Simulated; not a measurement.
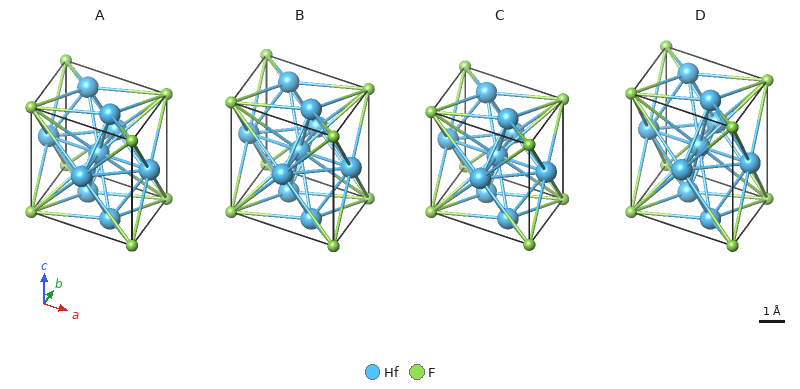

4 geometries from one relaxation of a crystal of Hf5F (a generated structure, set up in P6/mmm) (coarse preliminary run), in shuffled order. Style: ball-and-stick. Shown: the cell of the calculation, from a free direction.

Theory: DFT PBE, scalar-relativistic, plane waves, PAW. Settings: plane-wave cutoff 420 eV; k-point mesh 6 × 6 × 4; occupations gaussian; smearing width 0.1 eV; no spin polarisation; cell and atoms relaxed; force threshold 0.04 eV/Å; at most 70 steps.

### Put them in the order of the run, from the start to the converged end.

C, A, B, D. They are steps 0, 1, 2, 8, at +435 meV per atom, +177 meV per atom, +60.7 meV per atom relative to the last. No atom moves by more than 0.005 Å relative to the cell. The drawn cell changes as follows: a = b 5.602 → 5.786 Å (+3.3 %), c 4.353 → 5.162 Å (+18.6 %); the volume changes by +26.5 %. Near-neighbour distances that change, for instance: Hf–Hf 2.711 → 3.074 Å, F–Hf 3.547 → 3.877 Å, F–Hf 3.234 → 3.340 Å, Hf–Hf 3.234 → 3.340 Å. Bond angles that change, for instance: Hf–Hf–Hf 106.8° → 114.2°, Hf–Hf–Hf 62.2° → 56.1°, Hf–Hf–Hf 145.3° → 148.5°. The space group stays P6/mmm (No. 191). The energy falls by 435 meV per atom in 6 accepted moves (8 points after the start). All forces vanish by symmetry, so only the cell relaxes. Pressure: 24.61 GPa at the start and 0.04 GPa at the end. The SCF was repeated twice at an unchanged geometry on a basis and grid sized afresh for the cell, which shifted the energy by 21.3 meV per atom at most. The run took 2.7 min on 1 thread of Arm Neoverse V1, on a shared host, peak memory 0.52 GiB.
